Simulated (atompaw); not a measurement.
**A PAW (atompaw) potential for Sr, from input to tests**

Task: generate the file, and judge it by its logarithmic derivatives, its ghosts and its cutoff.

Method: atompaw 4.2.0.5, LDA (PW92), scalar-relativistic.

### 1 Settings

The settings as typed:

```json
{
 "element": "strontium (Sr, Z = 38)",
 "type": "PAW",
 "frozen core": "[Ar] 3d10 4s2",
 "valence charge": "8",
 "reference configuration": "4p6 4d0 5s0.5 5p0 (charge +1.5)",
 "partial waves": "5s (bound): rc 3.00 bohr; 5s channel at 4.15 Ry: rc 2.85 bohr; 4p (bound): rc 2.15 bohr; 5p (bound, empty): rc 3.00 bohr; 4d (bound, empty): rc 2.35 bohr; 4d channel at 1.3 Ry: rc 3.00 bohr",
 "local potential": "bessel scheme, radius 2.90 bohr",
 "core correction": "smooth core density matched at 1.80 bohr",
 "augmentation charge": "sinc compensation charge, radius 2.40 bohr; PAW radius 3.00 bohr; waves and projectors: modrrkj vanderbiltortho"
}
```

The nodes and maxima of the atom's own shells, from an earlier all-electron run, set the scale for the radii.

All-electron outer shells of the reference configuration (LDA (PW92), scalar-relativistic, ld1.x):

```json
{"shell": "4s", "level (eV)": "-50.97", "outermost node (bohr)": "0.59", "outermost maximum (bohr)": "1.19"}
{"shell": "4p", "level (eV)": "-32.82", "outermost node (bohr)": "0.61", "outermost maximum (bohr)": "1.32"}
{"shell": "5s", "level (eV)": "-11.21", "outermost node (bohr)": "1.63", "outermost maximum (bohr)": "3.28"}
{"shell": "4d", "level (eV)": "-10.15", "outermost node (bohr)": "0.65", "outermost maximum (bohr)": "1.96"}
{"shell": "5p", "level (eV)": "-7.83", "outermost node (bohr)": "1.90", "outermost maximum (bohr)": "4.00"}
{"shell": "4f", "level (eV)": "-2.57", "outermost node (bohr)": "–", "outermost maximum (bohr)": "6.77"}
```

### 2 Generating the potential

The input, Sr.input:

```
Sr 38
LDA-PW scalarrelativistic loggrid 1500 logderivrange -4 5 226
5 5 4 0 0 0
5 0 0.5
5 1 0
4 2 0
0 0 0
c
c
c
c
v
c
c
v
v
c
v
2
3.00 2.40 2.90 1.80
y
4.15
n
n
y
1.3
n
modrrkj vanderbiltortho sinc
bessel
3.00
2.85
2.15
3.00
2.35
3.00
PWSCFOUT
UPFDX 0.0125d0 UPFXMIN -7.d0 UPFZMESH 38.d0
END
```

Launch:

```bash
atompaw < Sr.input > Sr.log
```

What the program wrote to the file Sr (summary file):

```text
 Completed calculations for Sr (AE)

 Exchange-correlation type: LDA, Perdew-Wang correlation

 Radial integration grid is logarithmic 
 r0 =   2.2442991E-04 h =   8.5283366E-03   n =      1500 rmax =   8.0000000E+01

 Scalar relativistic calculation

 AEatom converged in  28 iterations
   nz     =  38.00
   delta  =       1.069733605964E-16

 All Electron Orbital energies:         
  n  l      occupancy      energy
  1  0      2.0000000E+00 -1.1703295E+03
  2  0      2.0000000E+00 -1.5915152E+02
  3  0      2.0000000E+00 -2.5202694E+01
  4  0      2.0000000E+00 -3.7462551E+00
  5  0      5.0000000E-01 -8.2369093E-01
  2  1      6.0000000E+00 -1.4162083E+02
  3  1      6.0000000E+00 -1.9546352E+01
  4  1      6.0000000E+00 -2.4124338E+00
  5  1      0.0000000E+00 -5.7555114E-01
  3  2      1.0000000E+01 -1.0174091E+01
  4  2      0.0000000E+00 -7.4578329E-01

 Total energy
   Total                    :    -6350.82313986866575

 ---
 Completed calculations for Sr (SC)

 Exchange-correlation type: LDA, Perdew-Wang correlation

 Radial integration grid is logarithmic 
 r0 =   2.2442991E-04 h =   8.5283366E-03   n =      1500 rmax =   8.0000000E+01

 Scalar relativistic calculation

 SCatom converged in   1 iterations
   nz     =  38.00
   delta  =       3.816398615100E-17

 Valence Electron Orbital energies:         
  n  l      occupancy      energy
   5  0      5.0000000E-01 -8.2369093E-01
   4  1      6.0000000E+00 -2.4124338E+00
   5  1      0.0000000E+00 -5.7555114E-01
   4  2      0.0000000E+00 -7.4578329E-01

 Total energy
   Total                    :    -6350.82313987247471
   Valence                  :     -229.88094603460902

 PAW parameters: 
       lmax =            2
         rc =    2.9997982665051386     
        irc =         1115
   rc_shape =    2.4031724489366715     
    rc_vloc =    2.9240162323956866     
    rc_core =    1.8136189266974083     
   Vloc: truncated form - Vps(r)=A.sin(qr)/r for r<rc
   Projector type: modified RKKJ projectors + Vanderbilt ortho.
   Sinc^2 compensation charge shape zeroed at   2.4032E+00

 Number of basis functions     6
 No.   n  nodes  l      Energy         Cp coeff         Occ
  1    5    4    0   -0.8236909E+00 -0.1639571E+02  0.5000000E+00
  2  999    5    0    0.4150000E+01 -0.4748304E-01  0.0000000E+00
  3    4    2    1   -0.2412434E+01 -0.2594868E+02  0.6000000E+01
  4    5    3    1   -0.5755511E+00 -0.6562517E+03  0.0000000E+00
  5    4    1    2   -0.7457833E+00 -0.1299018E+02  0.0000000E+00
  6  999    2    2    0.1300000E+01 -0.1070738E+02  0.0000000E+00

 Eigenvalues of overlap operator (in the basis of projectors):
    1        8.38665548E-03
    2        8.01213305E-01
    3        1.89674790E+00
    4        9.22739723E+00
    5        1.91338484E+01
    6        8.04672552E+04

 Orbital leakage outside PAW augmentation regions
   orb  is_core?  %out_of_sphere
   1 0    T           0.00
   2 0    T           0.00
   3 0    T           0.00
   4 0    T           0.47
   5 0    F          70.74
   2 1    T           0.00
   3 1    T           0.00
   4 1    F           2.14
   5 1    F          86.60
   3 2    T           0.00
   4 2    F          30.80

 Summary of PAW energies
   Total valence energy     :   -229.88284722451664
   Smooth energy            :     22.06625903630412
   One center               :   -251.94910626082077
   Smooth kinetic           :     12.31343411579599
   Vloc energy              :     10.12311743016290
   Smooth exch-corr         :     -7.07099811920933
   One-center xc            :   -194.84762451357778
```

It took 2.6 s on 1 thread of Intel Xeon 6975P-C, shared host.

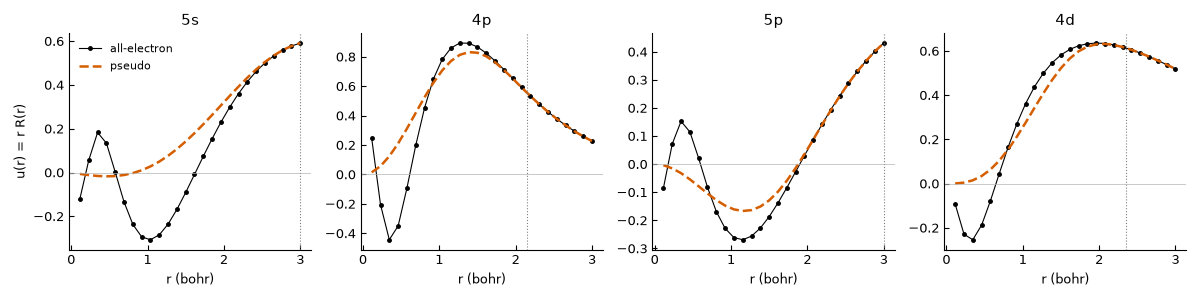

All-electron and pseudo partial waves (5s, 4p, 5p, 4d), with the matching radii dotted. The curves join 26 sampled radii, too few to resolve the innermost nodes.

### 3 Does it scatter like the atom?

Taken from the files of the generation run. The phase is arctan(r·u′/u) with u = r·R, unwrapped, with energies in Ry. A pole is an energy at which the radial function vanishes at the test radius. The pseudo phase is shifted by a multiple of π to meet the all-electron one at the reference energy. Levels narrower than the energy grid can be missing from the poles. The last column is the largest difference on the grid between −1 and +1 Ry.

| channel | radius (bohr) | reference (Ry) | poles AE | poles PS | window around the reference with phases within 0.05 rad (Ry) | largest difference near zero (rad) |
| --- | --- | --- | --- | --- | --- | --- |
| s | 3.00 | -0.82 | -3.69, 1.57 | 1.54 | -0.9 to -0.8 | 0.234 |
| p | 3.00 | -0.58 | -2.28, 2.59 | -2.28, 2.87 | below 4.6 | 0.035 |
| d | 3.00 | -0.75 | -0.13, 4.48 | -0.18, 4.50 | below 0.6 | 0.066 |

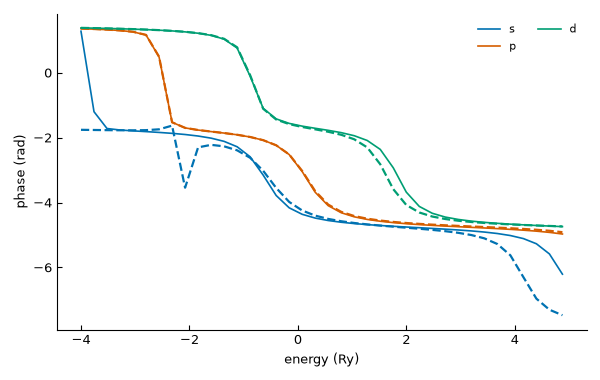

Phases by channel: all-electron solid, pseudo dashed.

### 4 Cutoff and ghost test in a Bessel basis

A separate test, outside the generator: the pseudo-atom's Hamiltonian at the reference potential is diagonalised in spherical Bessel functions j_l(qr) that vanish at 20 bohr, with q² up to the cutoff.

All-electron valence levels (Ry): 5s -0.8237, 4p -2.4124, 5p -0.5756, 4d -0.7458. The lowest levels of each channel (Ry) by cutoff; the last column sums, over occupied levels, occupation times the distance from the level at 400 Ry. A positive value at high cutoff is not a bound level.

```
cutoff (Ry)     s #1     p #1     p #2     d #1     f #1  Σ f·Δε (mRy)
          8  -0.8235  -2.1480  -0.5642  -0.7052  -0.1851        1586.8
         12  -0.8236  -2.4067  -0.5755  -0.7436  -0.1851          34.4
         15  -0.8237  -2.4116  -0.5755  -0.7453  -0.1851           4.8
         21  -0.8237  -2.4119  -0.5756  -0.7456  -0.1851           3.1
         25  -0.8237  -2.4123  -0.5756  -0.7457  -0.1851           0.8
         35  -0.8237  -2.4124  -0.5756  -0.7458  -0.1851           0.3
        400  -0.8237  -2.4124  -0.5756  -0.7458  -0.1851           0.0
```

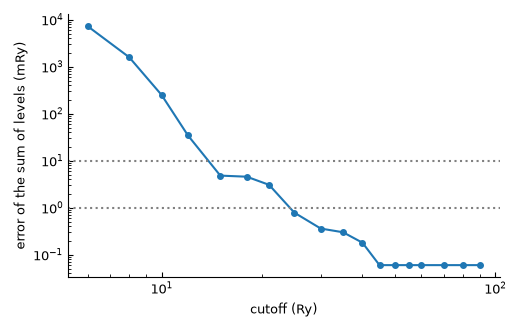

Occupation-weighted error of the valence levels against the cutoff; the dotted lines mark 10 and 1 mRy.

The sum stays within 10 mRy from 15 Ry and within 1 mRy from 25 Ry. The sum leaves out empty levels, which can need more. Ghost test: no level below the all-electron spectrum of its channel (s, p, d, f tested).

### 5 Results

| quantity | value |
| --- | --- |
| cutoffs for 10 and 1 mRy, occupied levels | 15 Ry and 25 Ry |
| bound ghosts | none found |
| largest phase difference near zero energy, channels read | 0.234 rad |
| lowest eigenvalue of the overlap (Bessel basis) | 0.081 (s) |
| share of valence orbitals outside the PAW sphere | 5s 71 %, 4p 2 %, 5p 87 %, 4d 31 % |
| UPF file | written |

What this shows: The potential is soft on the atom at that tolerance: the looser tolerance needs 15 Ry. The slowest occupied level is 4p: taken alone it needs 15 Ry to come within 1 mRy, against 6 Ry or less for 5s. No bound ghost shows below the valence levels. Near zero energy the largest phase difference among the channels read is 0.23 rad, in the s channel.
